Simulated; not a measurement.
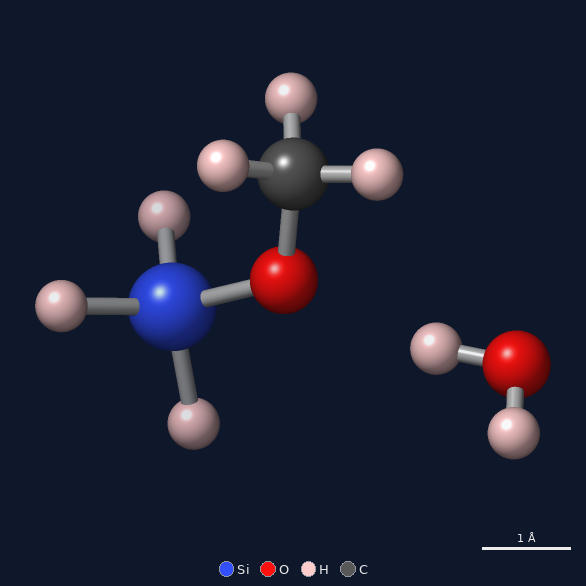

Rendered structure (ball-and-stick style). Every bond is drawn as one stick, whatever its order.

The geometry was computed by an optimisation with PBE0-D4/def2-TZVP.

Describe the molecule.

It has 12 atoms: 1 carbon, 8 hydrogen, 2 oxygen and 1 silicon (CH8O2Si). Judged by distances it falls into 2 fragments: CH6OSi, H2O. Coordination: 1 Si tetrahedral; 2 O bent; 1 C tetrahedral.

The PBE0-D4/def2-TZVP run behind this (12 atoms in its input) needed 72 s of wall time on 4 threads of Arm Neoverse V2. The host was shared with other jobs. The program was a development build.
